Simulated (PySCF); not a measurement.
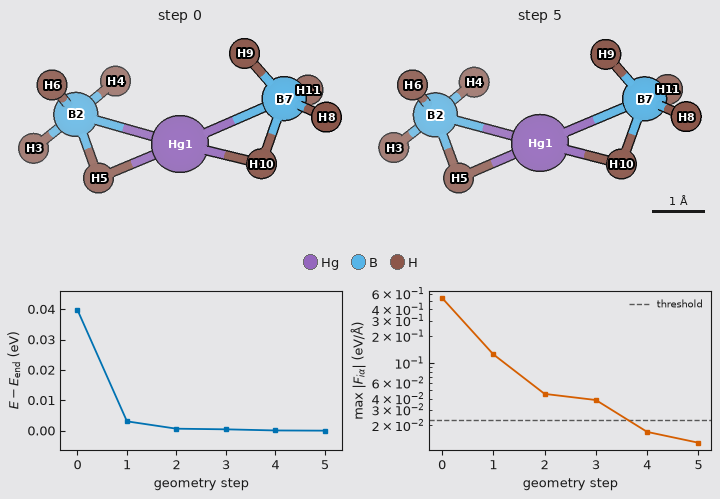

First and last geometry of a relaxation of HgB$_{2}$H$_{8}$, with the history of the run. A ball-and-stick model, seen at a tilt.

The start is a saddle point found before, displaced along its imaginary mode.

Method: RKS PBE0, Hg def2-SVP with ECP60, B def2-SVP, H def2-SVP; non-relativistic Hamiltonian with scalar-relativistic core potentials; density fitting (PySCF). Settings: symmetry kept (C2).

What do the curves and the structures tell?

Answer. It converged. Over 5 geometry steps the energy falls by 0.040 eV. Largest force component: 0.54 eV/Å at the start, 0.013 eV/Å at the end. The largest moves after the best rigid fit, 0.032 Å, are those of H4 and H9. Largest moves by element: H 0.032 Å, Hg 0.021 Å, B 0.015 Å. Some distances before and after: B2–H3 1.250 → 1.217 Å, B2–H4 1.247 → 1.228 Å, B2–H6 1.232 → 1.215 Å.

| step | E − E(0), eV | largest force component, eV/Å |
| --- | --- | --- |
| 0 | 0.0000 | 0.5384 |
| 1 | -0.0367 | 0.1252 |
| 2 | -0.0391 | 0.0451 |
| 3 | -0.0393 | 0.0385 |
| 4 | -0.0397 | 0.0169 |
| 5 | -0.0397 | 0.0128 |

The PySCF run behind this (11 atoms in its input) took 9.7 s of wall time on 2 threads of AMD EPYC 9R45 (Zen 5). The host was shared, so the time is rough.
